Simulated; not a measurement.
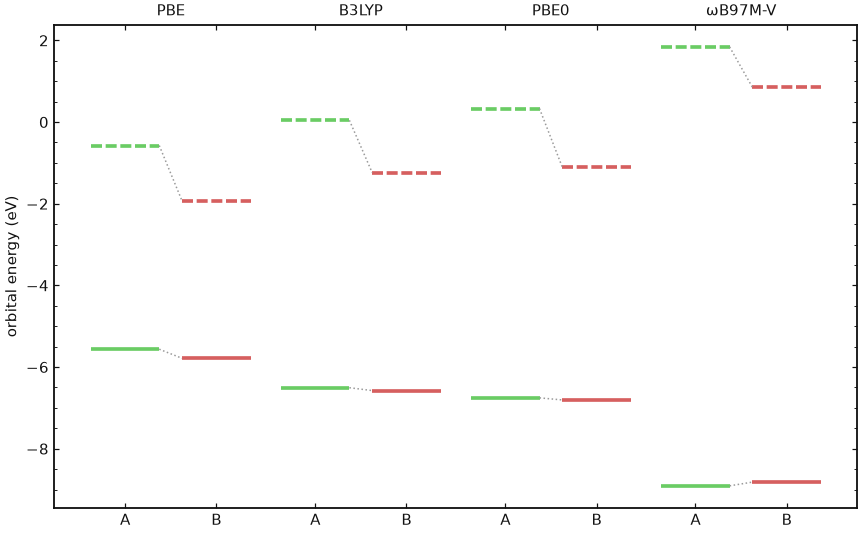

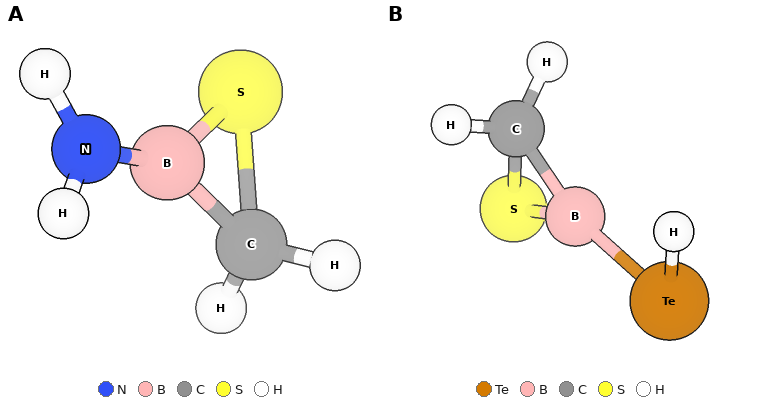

One change: A, CH₄BNS (SMILES NB1CS1), becomes B, CH₃BSTe (SMILES [TeH]B1CS1). NH₂ on B is replaced by TeH. HOMO (solid) and LUMO (dashed) computed in def2-TZVPP at PBE0-D4/def2-TZVP geometries, both minima by their frequencies, gas phase. Empty levels above zero depend strongly on the basis.

What does the change do to HOMO and LUMO?

PBE: the HOMO falls by 0.22 eV, the LUMO falls by 1.36 eV, and the separation goes from 4.99 to 3.85 eV. B3LYP: the HOMO falls by 0.07 eV, the LUMO falls by 1.28 eV, and the separation goes from 6.55 to 5.34 eV. PBE0: the HOMO falls by 0.05 eV, the LUMO falls by 1.44 eV, and the separation goes from 7.08 to 5.70 eV. ωB97M-V: the HOMO rises by 0.09 eV, the LUMO falls by 0.99 eV, and the separation goes from 10.75 to 9.67 eV.

Do the functionals agree on the effect?

Not on every direction; the HOMO shift lies between −0.22 and 0.09 eV and the LUMO shift between −1.44 and −0.99 eV, while the separations themselves differ by up to 5.8 eV between functionals.

Caveats: core potentials past krypton; spin-orbit coupling is left out, and with Te it can shift these values.
